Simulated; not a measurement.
# Dielectric response of LiF (001) films

Wanted: ε of rocksalt LiF (001) by finite fields on slabs, and the band edges against the vacuum where run.

Method: plane-wave DFT, PBEsol, built-in PAW, in the first sound run; inputs show where later runs differ.

## (1) The starting structure

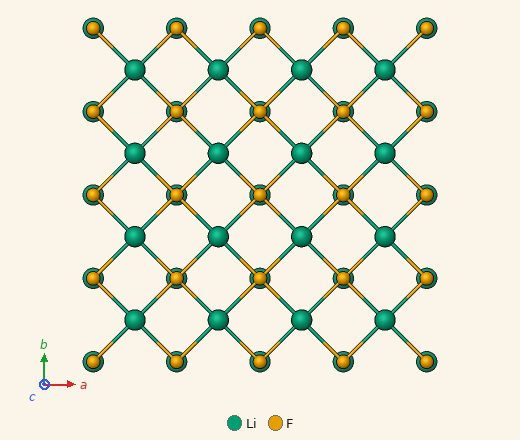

The cell as given, from above (lithium teal, fluorine orange). 4×4×1 cells are drawn. Some periodic images of atoms are drawn too.

The cell holds 6 atoms: 3 Li and 3 F. Its edges and angles: a = 2.850 Å, b = 2.850 Å, c = 22.030 Å, α = 90.0°, β = 90.0°, γ = 90.0°. It derives from LiF (rocksalt LiF). Vacuum lies along c.

Coordinates:

```cif
data_structure
_symmetry_space_group_name_H-M 'P 1'
_symmetry_Int_Tables_number 1
_cell_length_a 2.8496
_cell_length_b 2.8496
_cell_length_c 22.0300
_cell_angle_alpha 90.000
_cell_angle_beta 90.000
_cell_angle_gamma 90.000
_cell_volume 178.89
loop_
_atom_site_label
_atom_site_type_symbol
_atom_site_fract_x
_atom_site_fract_y
_atom_site_fract_z
_atom_site_occupancy
Li1 Li 0.50000 0.50000 0.40853 1
F2 F 0.00000 0.00000 0.40853 1
Li3 Li 0.00000 0.00000 0.50000 1
F4 F 0.50000 0.50000 0.50000 1
Li5 Li 0.50000 0.50000 0.59147 1
F6 F 0.00000 0.00000 0.59147 1
```

## (2) Relaxation, 6 atoms, units 3

The structure is relaxed first, because levels and dipoles at a surface follow the positions of the outer atoms.

Input file input.yaml:

```yaml
crystal:
  lattice:
    - [2.84964033, 0.0, 0.0]
    - [0.0, 2.84964033, 0.0]
    - [0.0, 0.0, 22.03]
  atoms:
    - { symbol: Li, position: [0.5, 0.5, 0.4085338175] }
    - { symbol: F, position: [0.0, 0.0, 0.4085338175] }
    - { symbol: Li, position: [0.0, 0.0, 0.5] }
    - { symbol: F, position: [0.5, 0.5, 0.5] }
    - { symbol: Li, position: [0.5, 0.5, 0.5914661825] }
    - { symbol: F, position: [0.0, 0.0, 0.5914661825] }
kpoints:
  mp_grid: { grid: [10, 10, 1] }
hamiltonian:
  xc: pbesol
scf:
  occupations: { method: fixed }
  convergence: { dr2_threshold: 1.0e-09 }
efield:
  axis: 3
  dipole_correction: true
  ramp_position: 0.97
  ramp_width: 0.06
relax:
  f_tol: 0.003
  max_steps: 100
output:
  write_potential: true
  write_density: true
  volumetric_format: npy
```

Command:

```
$ dft run input.yaml --threads 4 --pin off --max-ram 8192MiB --backend cpu --events-out ev --progress --plain --runs-dir out
```

Numbers of over 12 decimals in the logs are rounded to 6 here.

Log:

```text
Engine: dft, aarch64-unknown-linux-gnu
Pseudopotentials: kind: paw
Pseudopotential: Li, paw, valence charge 3, recommended cutoff 420 eV (normal), Li.paw
Pseudopotential: F, paw, valence charge 7, recommended cutoff 420 eV (normal), F.paw
Functional definition: PBEsol
  exchange = pbesol_x
  correlation = pbesol_c
Crystal: 6 atoms, lattice volume = 178.894 Å³
Basis set: ecut = 420 eV, 3509 PW (Γ), exchange–correlation on 40×40×300 points (8 copies of the dense FFT grid, shifted against one another)
Bands: 21, of which v1, the nominal top of the filled ones, is band 15 counted from 1 (14 counted from 0)
Symmetry: 8 space group operations
k-points: 21 of 100
Non-local potential: Li, projectors of the file, l = 0: 3, l = 1: 2, l = 2: 1
Non-local potential: F, projectors of the file, l = 0: 2, l = 1: 2, l = 2: 1
PAW form: soft (Blöchl's): semilocal exchange-correlation on the pseudo side does not see the compensation charge
PAW frozen core: F, regenerated for the run's functional, and the local potential with it (the file was generated under x = pbe(κ = 0.804, μ = 0.219515), c = pbe(β = 0.066725))
PAW one-centre angular grid: Li, 110 points (default); XC on 64 Gauss nodes
PAW one-centre angular grid: F, 110 points (default); XC on 64 Gauss nodes
Initial density: superposition of atomic densities (neutral atoms: chi_scale 0, normalization atom), corrected by the library's trained network
Initial wavefunctions: pseudopotential atomic-orbital guess
Functional: x = pbesol(κ = 0.804, μ = 0.123457), c = pbesol(β = 0.046)
SCF iter   1: F=—  HF=-3019.294116 eV  |F-HF|=—  |Δ(HF+E_count)|=         —  Δρ=6.93e-3  dr2=5.16e-2  ethr=1.77e-3  p=0.000 e·Å  D=7.29e-14 V/Å  ΔV_dip=-0.00 eV  dr2_dipole=2.26e-10  V_vac-E_F(+/−)=7.27/7.27 eV  ⟨swp⟩=4.9  Hψ=1871  notcnv=0  defer=76
efield: sawtooth ramp at fractional position 0.9700 (set: `efield.ramp_position`, or a place that a band, a saddle search or an elastic batch's reference lends), width 0.0600; the density the first Hamiltonian is built on has a dipole p = 0.000 e·Å; the dipole correction subtracts the counter field D = 7.29e-14 V/Å, which shifts the + side's vacuum level by -0.00 eV against the − side's; the planar-averaged density in the ramp window peaks in size at 4.1e-6 e/Å³
preconditioner: auto → none  [insulator: Δε(μ)=6.368 eV  Ē_g=15.984 eV  n_scr=14 (ndim 8)  ℏωp=13.6 eV  f_vac=0.688  ε∞_Penn≈1.7]
SCF iter   2: F=—  HF=-3019.279475 eV  |F-HF|=—  |Δ(HF+E_count)|=   1.46e-2  Δρ=2.79e-3  dr2=7.62e-3  ethr=1.72e-4  p=0.000 e·Å  D=1.07e-5 V/Å  ΔV_dip=-0.00 eV  dr2_dipole=3.28e-10  V_vac-E_F(+/−)=7.45/7.45 eV  ⟨swp⟩=2.2  Hψ=905  notcnv=0  defer=83  κ⁻¹=1.0e0(r=1)
density mixer auto → broyden: gapped, with few screened modes (density of states about μ 0.00 of a free-electron gas's, 14 screened modes)
SCF iter   3: F=—  HF=-3019.276934 eV  |F-HF|=—  |Δ(HF+E_count)|=   2.54e-3  Δρ=4.08e-4  dr2=1.98e-4  ethr=2.54e-5  p=0.000 e·Å  D=1.26e-6 V/Å  ΔV_dip=-0.00 eV  dr2_dipole=7.32e-12  V_vac-E_F(+/−)=7.31/7.31 eV  ⟨swp⟩=2.2  Hψ=697  notcnv=0  defer=84  κ⁻¹=3.6e-3(r=2)
SCF iter   4: F=—  HF=-3019.276922 eV  |F-HF|=—  |Δ(HF+E_count)|=   1.13e-5  Δρ=1.20e-4  dr2=1.28e-5  ethr=6.62e-7  p=-0.000 e·Å  D=-1.84e-6 V/Å  ΔV_dip=0.00 eV  dr2_dipole=5.84e-12  V_vac-E_F(+/−)=7.28/7.28 eV  ⟨swp⟩=3.2  Hψ=812  notcnv=0  defer=84  κ⁻¹=4.3e-4(r=3)
SCF iter   5: F=—  HF=-3019.276939 eV  |F-HF|=—  |Δ(HF+E_count)|=   1.69e-5  Δρ=4.14e-5  dr2=1.91e-6  ethr=4.27e-8  p=-0.000 e·Å  D=-2.25e-7 V/Å  ΔV_dip=0.00 eV  dr2_dipole=3.21e-14  V_vac-E_F(+/−)=7.28/7.28 eV  ⟨swp⟩=2.2  Hψ=773  notcnv=0  defer=84  κ⁻¹=7.3e-5(r=4)
SCF iter   6: F=—  HF=-3019.276945 eV  |F-HF|=—  |Δ(HF+E_count)|=   5.33e-6  Δρ=1.26e-5  dr2=2.15e-7  ethr=6.37e-9  p=0.000 e·Å  D=1.65e-7 V/Å  ΔV_dip=-0.00 eV  dr2_dipole=7.81e-14  V_vac-E_F(+/−)=7.27/7.27 eV  ⟨swp⟩=2.1  Hψ=713  notcnv=0  defer=84  κ⁻¹=2.1e-6(r=5)
SCF iter   7: F=—  HF=-3019.276945 eV  |F-HF|=—  |Δ(HF+E_count)|=   4.88e-7  Δρ=6.31e-6  dr2=3.82e-8  ethr=7.16e-10  p=-0.000 e·Å  D=-1.58e-7 V/Å  ΔV_dip=0.00 eV  dr2_dipole=5.28e-14  V_vac-E_F(+/−)=7.27/7.27 eV  ⟨swp⟩=2.0  Hψ=736  notcnv=0  defer=84  κ⁻¹=3.0e-8(r=6)
SCF iter   8: F=—  HF=-3019.276945 eV  |F-HF|=—  |Δ(HF+E_count)|=   9.21e-9  Δρ=1.20e-6  dr2=1.26e-9  ethr=1.27e-10  p=0.000 e·Å  D=3.45e-8 V/Å  ΔV_dip=-0.00 eV  dr2_dipole=2.74e-15  V_vac-E_F(+/−)=7.27/7.27 eV  ⟨swp⟩=2.0  Hψ=663  notcnv=0  defer=84  κ⁻¹=3.4e-9(r=7)
SCF iter   9: F=-3019.276945 eV  HF=-3019.276945 eV  |F-HF|=1.60e-10  |Δ(HF+E_count)|=  7.46e-11  Δρ=4.48e-7  dr2=2.04e-10  ethr=3.33e-12  p=-0.000 e·Å  D=-1.72e-8 V/Å  ΔV_dip=0.00 eV  dr2_dipole=5.90e-16  V_vac-E_F(+/−)=7.27/7.27 eV  ⟨swp⟩=7.2  Hψ=2203  notcnv=0
SCF 1 converged in 9 iterations: F = -3019.276945 eV  dr2 = 2.04e-10
  greatest PAW one-centre occupation: 1.000 electrons in one spin orbital (limit 2), on the Li atom at site 2 (counted from 0), in its partial waves of l = 0
relax step   1: F+E_penalty+E_count = -3019.27694505 eV  Δ(F+E_penalty+E_count) = +0.000e0 eV  max|allowed force component| = 3.349e-1 eV/Å  Δτ_max = 0.0000 Å  (9 SCF iters, accepted)
Initial density: handed on by an earlier stage of this run
Initial wavefunctions: those handed on with the density
iter 1 solved again at ethr=1.70e-5 eV; its pass at ethr=3.10e-3 eV (dr2=5.10e-3 eV) is discarded
SCF iter   1: F=—  HF=-3019.295535 eV  |F-HF|=—  |Δ(HF+E_count)|=         —  Δρ=6.52e-4  dr2=5.01e-3  ethr=1.70e-5  p=-0.000 e·Å  D=-1.72e-8 V/Å  ΔV_dip=0.00 eV  dr2_dipole=1.06e-15  V_vac-E_F(+/−)=7.30/7.30 eV  ⟨swp⟩=2.6  Hψ=1630  notcnv=0  defer=84
efield: sawtooth ramp at fractional position 0.9700 (set: `efield.ramp_position`, or a place that a band, a saddle search or an elastic batch's reference lends), width 0.0600; the density the first Hamiltonian is built on has a dipole p = -0.000 e·Å; the dipole correction subtracts the counter field D = -1.72e-8 V/Å, which shifts the + side's vacuum level by +0.00 eV against the − side's; the planar-averaged density in the ramp window peaks in size at 1.2e-6 e/Å³
preconditioner: auto → none  [insulator: Δε(μ)=6.849 eV  Ē_g=16.264 eV  n_scr=14 (ndim 8)  ℏωp=13.6 eV  f_vac=0.688  ε∞_Penn≈1.7]
SCF iter   2: F=—  HF=-3019.293789 eV  |F-HF|=—  |Δ(HF+E_count)|=   1.75e-3  Δρ=3.80e-4  dr2=2.00e-4  ethr=1.67e-5  p=0.000 e·Å  D=5.91e-9 V/Å  ΔV_dip=-0.00 eV  dr2_dipole=9.71e-17  V_vac-E_F(+/−)=7.49/7.49 eV  ⟨swp⟩=3.5  Hψ=679  notcnv=0  defer=84  κ⁻¹=1.0e0(r=1)
[...]
density mixer auto → broyden: gapped, with few screened modes (density of states about μ 0.00 of a free-electron gas's, 14 screened modes)
SCF iter   3: F=—  HF=-3019.297858 eV  |F-HF|=—  |Δ(HF+E_count)|=   1.45e-4  Δρ=1.01e-4  dr2=1.10e-5  ethr=4.93e-7  p=0.000 e·Å  D=1.98e-11 V/Å  ΔV_dip=-0.00 eV  dr2_dipole=3.86e-16  V_vac-E_F(+/−)=7.65/7.65 eV  ⟨swp⟩=4.1  Hψ=739  notcnv=0  defer=84  κ⁻¹=1.9e-1(r=2)
SCF iter   4: F=—  HF=-3019.297864 eV  |F-HF|=—  |Δ(HF+E_count)|=   5.64e-6  Δρ=3.04e-5  dr2=1.01e-6  ethr=3.66e-8  p=0.000 e·Å  D=1.71e-8 V/Å  ΔV_dip=-0.00 eV  dr2_dipole=2.46e-16  V_vac-E_F(+/−)=7.66/7.66 eV  ⟨swp⟩=2.9  Hψ=716  notcnv=0  defer=83  κ⁻¹=1.9e-2(r=3)
SCF iter   5: F=—  HF=-3019.297864 eV  |F-HF|=—  |Δ(HF+E_count)|=   4.74e-7  Δρ=9.05e-6  dr2=6.62e-8  ethr=3.38e-9  p=0.000 e·Å  D=7.05e-9 V/Å  ΔV_dip=-0.00 eV  dr2_dipole=4.70e-16  V_vac-E_F(+/−)=7.66/7.66 eV  ⟨swp⟩=2.0  Hψ=627  notcnv=0  defer=82  κ⁻¹=7.6e-4(r=4)
SCF iter   6: F=—  HF=-3019.297864 eV  |F-HF|=—  |Δ(HF+E_count)|=   3.23e-8  Δρ=3.30e-6  dr2=9.56e-9  ethr=2.21e-10  p=0.000 e·Å  D=2.43e-8 V/Å  ΔV_dip=-0.00 eV  dr2_dipole=2.90e-15  V_vac-E_F(+/−)=7.66/7.66 eV  ⟨swp⟩=2.0  Hψ=646  notcnv=0  defer=82  κ⁻¹=1.6e-4(r=5)
SCF iter   7: F=-3019.297864 eV  HF=-3019.297864 eV  |F-HF|=4.73e-10  |Δ(HF+E_count)|=   2.30e-9  Δρ=1.02e-6  dr2=5.56e-10  ethr=3.33e-12  p=-0.000 e·Å  D=-6.53e-9 V/Å  ΔV_dip=0.00 eV  dr2_dipole=1.59e-16  V_vac-E_F(+/−)=7.66/7.66 eV  ⟨swp⟩=6.0  Hψ=2488  notcnv=0
SCF 3 converged in 7 iterations: F = -3019.297864 eV  dr2 = 5.56e-10
relax step   3: F+E_penalty+E_count = -3019.29786405 eV  Δ(F+E_penalty+E_count) = -3.953e-3 eV  max|allowed force component| = 2.944e-2 eV/Å  Δτ_max = 0.0254 Å  (7 SCF iters, accepted)
[...]
relax step   4: F+E_penalty+E_count = -3019.29848739 eV  Δ(F+E_penalty+E_count) = -6.233e-4 eV  max|allowed force component| = 6.860e-3 eV/Å  Δτ_max = 0.0123 Å  (7 SCF iters, accepted)
SCF iter   1: F=—  HF=-3019.298509 eV  |F-HF|=—  |Δ(HF+E_count)|=         —  Δρ=8.70e-5  dr2=3.20e-5  ethr=6.14e-7  p=0.000 e·Å  D=9.10e-9 V/Å  ΔV_dip=-0.00 eV  dr2_dipole=1.34e-16  V_vac-E_F(+/−)=7.67/7.67 eV  ⟨swp⟩=2.0  Hψ=1011  notcnv=0  defer=84
efield: sawtooth ramp at fractional position 0.9700 (set: `efield.ramp_position`, or a place that a band, a saddle search or an elastic batch's reference lends), width 0.0600; the density the first Hamiltonian is built on has a dipole p = 0.000 e·Å; the dipole correction subtracts the counter field D = 9.10e-9 V/Å, which shifts the + side's vacuum level by -0.00 eV against the − side's; the planar-averaged density in the ramp window peaks in size at 6.8e-8 e/Å³
preconditioner: auto → none  [insulator: Δε(μ)=6.955 eV  Ē_g=16.487 eV  n_scr=14 (ndim 8)  ℏωp=13.6 eV  f_vac=0.690  ε∞_Penn≈1.7]
SCF iter   2: F=—  HF=-3019.298497 eV  |F-HF|=—  |Δ(HF+E_count)|=   1.14e-5  Δρ=2.54e-5  dr2=8.34e-7  ethr=1.07e-7  p=0.000 e·Å  D=1.73e-8 V/Å  ΔV_dip=-0.00 eV  dr2_dipole=2.68e-16  V_vac-E_F(+/−)=7.66/7.66 eV  ⟨swp⟩=2.0  Hψ=769  notcnv=0  defer=62  κ⁻¹=1.0e0(r=1)
density mixer auto → broyden: gapped, with few screened modes (density of states about μ 0.00 of a free-electron gas's, 14 screened modes)
SCF iter   3: F=—  HF=-3019.298498 eV  |F-HF|=—  |Δ(HF+E_count)|=   4.39e-7  Δρ=1.40e-5  dr2=2.03e-7  ethr=2.78e-9  p=0.000 e·Å  D=4.92e-9 V/Å  ΔV_dip=-0.00 eV  dr2_dipole=1.11e-15  V_vac-E_F(+/−)=7.66/7.66 eV  ⟨swp⟩=2.0  Hψ=657  notcnv=0  defer=35  κ⁻¹=3.1e-2(r=2)
SCF iter   4: F=—  HF=-3019.298498 eV  |F-HF|=—  |Δ(HF+E_count)|=   2.78e-8  Δρ=5.60e-6  dr2=3.19e-8  ethr=6.76e-10  p=0.000 e·Å  D=2.40e-8 V/Å  ΔV_dip=-0.00 eV  dr2_dipole=2.18e-17  V_vac-E_F(+/−)=7.66/7.66 eV  ⟨swp⟩=2.0  Hψ=652  notcnv=0  defer=35  κ⁻¹=2.1e-3(r=3)
SCF iter   5: F=-3019.298498 eV  HF=-3019.298498 eV  |F-HF|=2.90e-10  |Δ(HF+E_count)|=   2.60e-8  Δρ=9.74e-7  dr2=8.93e-10  ethr=3.33e-12  p=0.000 e·Å  D=3.31e-8 V/Å  ΔV_dip=-0.00 eV  dr2_dipole=9.67e-17  V_vac-E_F(+/−)=7.66/7.66 eV  ⟨swp⟩=6.2  Hψ=2473  notcnv=0
SCF 5 converged in 5 iterations: F = -3019.298498 eV  dr2 = 8.93e-10
relax step   5: F+E_penalty+E_count = -3019.29849783 eV  Δ(F+E_penalty+E_count) = -1.044e-5 eV  max|allowed force component| = 2.598e-4 eV/Å  Δτ_max = 0.0018 Å  (5 SCF iters, accepted)
NSCF: frozen V_eff on 21 k-points
the band table was solved once a step of the walk had ended and its energy, with any forces and stress, was formed, with the checks that follow a solve (3401 applications of the Hamiltonian). They found nothing against the state; the energy, forces and stress were not computed again (output.eigenvalues in the input reference)
WARN: The output density's exchange-correlation potential varies sharply where the density is thin. Do not read a vacuum level from v_tot or v_xc, or from such a field of the output density. On a cell that repeats whose density bears no net charge and no dipole along the vacuum's axis use v_es (v_loc + v_h of the components); under efield.dipole_correction with no amplitude use v_es + v_field, which holds any externa [...]
SCF converged after 5 iterations
Stability not checked: this state was not tested for a lower state beside it, because the mixer in use, unlike msr1, does not test its closes by its own steps (another_mixer; see scf.mixing.algorithm and scf.lower_state_search)
Free energy (F): -3019.298498 eV
Harris-Foulkes:  -3019.298498 eV  (|F-HF|=2.90e-10)
Internal energy: -3019.298498 eV  (E = F + TS)
E sigma→0 (E₀):  -3019.298498 eV
Fermi energy:    -5.289601 eV
Dipole field:    D = 0.000000 V/Å  (p = 0.000000 e·Å, saw-weighted, corrected)
Work function:   Φ+ = 7.6632 eV   Φ− = 7.6631 eV
Levels:          The Fermi level and band energies are counted from a zero that moves with the ramp; work functions are not
--- Per-component energies (eV) ---
  E_band       = -536.275145
  E_kinetic    = 687.669848
  E_local      = -22066.929230  (includes V_loc(G=0)·N_el)
  E_nonlocal   = 122.223303
  E_hartree    = 10651.261183
  E_xc         = -270.185173
  E_vxc        = -348.736717  (∫ρ·V_xc dr)
  E_paw        = -640.162890  (= ΣΔE_a)
  E_vpaw       = -233.032765  (= ΣTr[D̂ρ^β])
  E_aug_tail   = 0.006434  (compensation charges beyond the density's cutoff)
  E_efield     = 0.000000  (sawtooth field / dipole correction)
  E_vefield    = 0.000000  (∫n·V_field dr)
  E_ewald      = 8496.690699
  E_core_change = 0.127328  (= ΣΔE_core)
  E_smearing   = -0.000000  (= −TS)
  E_closure    = 0.000000  (closes the sum)
  Σ components = -3019.298498   (vs F -3019.298498, Δ=0.00e0)
--- Forces (eV/Å), atoms counted from 1 ---
  atom   1  Li     0.00000000     0.00000000     0.00020583
  atom   2  F     -0.00000000     0.00000000    -0.00025958
  atom   3  Li     0.00000000     0.00000000    -0.00000018
  atom   4  F     -0.00000000     0.00000000     0.00000015
  atom   5  Li    -0.00000000     0.00000000    -0.00020605
  atom   6  F      0.00000000     0.00000000     0.00025985
  max |Σ_I F_I| component: 2.36e-8 eV/Å
--- Band table (eV; the first three rows and the last of 21) ---
  k-point 0: bands = [... 11 lower, -5.5778, -5.5778, -5.3731, -5.3731, 1.6503, 1.7153, 2.5696, 3.2543, ... 2 higher]
  k-point 1: bands = [... 11 lower, -5.5512, -5.5271, -5.4816, -5.3617, 1.8368, 1.8849, 2.7559, 3.4317, ... 2 higher]
  k-point 2: bands = [... 11 lower, -5.7950, -5.4894, -5.4806, -5.3344, 2.3770, 2.3852, 3.3099, 3.9580, ... 2 higher]
  k-point 20: bands = [... 11 lower, -6.5879, -6.5031, -5.7500, -5.6396, 9.1656, 9.1818, 9.1964, 9.1964, ... 2 higher]
--- Relaxed structure (5 steps of the walk, 5 accepted, 0 SCFs on fresh bases) ---
  F+E_penalty+E_count = -3019.29849783 eV   max|allowed force component| = 2.598e-4 eV/Å
  atoms:
    - { symbol: Li, position: [0.5, 0.5, 0.411449] }
    - { symbol: F, position: [0, 0.0, 0.408610] }
    - { symbol: Li, position: [0, 0.0, 0.500000] }
    - { symbol: F, position: [0.5, 0.5, 0.500000] }
    - { symbol: Li, position: [0.5, 0.5, 0.588551] }
    - { symbol: F, position: [0, 0.0, 0.591390] }
```

The job ended after 15 s (4 threads of Arm Neoverse N1, shared host; peak memory 0.41 GiB; 55 s of CPU time).

The steps of the relaxation:

| step | energy less that of the first step (eV) | largest force component (eV/Å) |
| --- | --- | --- |
| 1 | 0.0000 | 0.3349 |
| 2 | -0.0170 | 0.1414 |
| 3 | -0.0209 | 0.0294 |
| 4 | -0.0215 | 0.0069 |
| 5 | -0.0216 | 0.0003 |

Forces are held to the 8 operations that the run works with; a distortion that breaks them can't arise in this run.

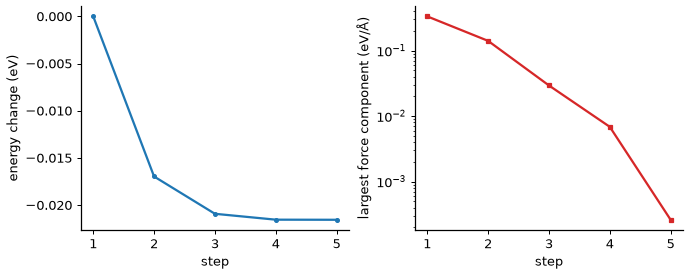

Energy and largest force along the relaxation.

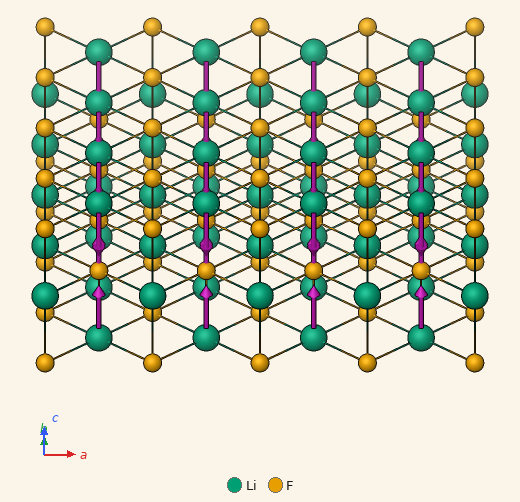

Displacements in the relaxation, exaggerated; the longest in the cell stands for 0.06 Å. 4×4×1 cells are drawn. Some periodic images of atoms are drawn too.

The atoms that moved most (Å):

| atom | dx | dy | dz | length |
| --- | --- | --- | --- | --- |
| Li1 | 0.000 | 0.000 | 0.064 | 0.064 |
| Li5 | 0.000 | 0.000 | -0.064 | 0.064 |

The relaxed structure:

```xyz
6
Lattice="2.8496 0.0000 0.0000 0.0000 2.8496 0.0000 0.0000 0.0000 22.0300" Properties=species:S:1:pos:R:3
Li    1.4248    1.4248    9.0642
F     0.0000    0.0000    9.0017
Li    0.0000    0.0000   11.0150
F     1.4248    1.4248   11.0150
Li    1.4248    1.4248   12.9658
F     0.0000    0.0000   13.0283
```

This step gave:

| Property | Result |
| --- | --- |
| gap on the k-mesh | 6.940 eV |
| dipole along the normal | 1.89e-8 e·Å |
| ionisation energy, upper face | 7.663 eV |
| electron affinity, upper face | 0.7233 eV |

Running mean over 2.015 Å of the planar mean; the ramp of the sawtooth is left out. The electron's electrostatic potential energy less the highest filled level by z:

| z (Å) | electron's electrostatic potential energy less the highest filled level (eV) |
| --- | --- |
| 3 | 7.66 |
| 4 | 7.66 |
| 5 | 7.66 |
| 6 | 7.66 |
| 7 | 7.55 |
| 8 | 4.37 |
| 9 | 0.896 |
| 10 | 0.512 |
| 11 | 0.602 |
| 12 | 0.510 |
| 13 | 0.880 |
| 14 | 4.16 |
| 15 | 7.54 |
| 16 | 7.66 |
| 17 | 7.66 |
| 18 | 7.66 |
| 19 | 7.66 |

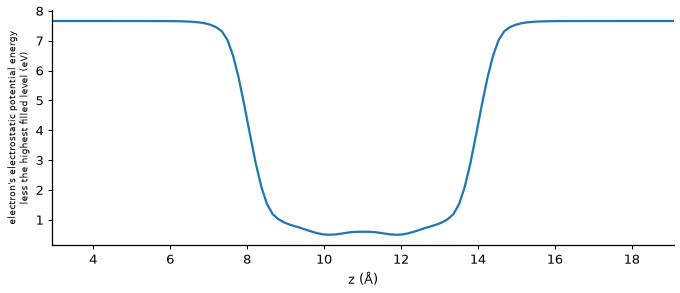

Electron's electrostatic potential energy less the highest filled level, plotted against z.

The relaxation took 5 steps and lowered the energy by 0.022 eV; the largest force on the free atoms ends at 2.6e-4 eV/Å.

The gap is 6.94 eV, with the valence edge 7.66 eV and the conduction edge 0.72 eV under the upper vacuum level.

(Part 1 of 6 ends here.)

[Logs are printed without paths, hosts, clocks, repeated set-up lines and the standing remarks that a program may print on its own settings, such as how far it seeks lower states.]

[Hosts, paths, dates, database ids (printed as entryN), source tags and the programs' standing remarks are cut or masked in the printed files.]

[Maps of the electrostatic potential energy from the program leave out the sawtooth potential of an applied field or a dipole correction, so their vacuum need not be flat; planar profiles and work functions include it.]
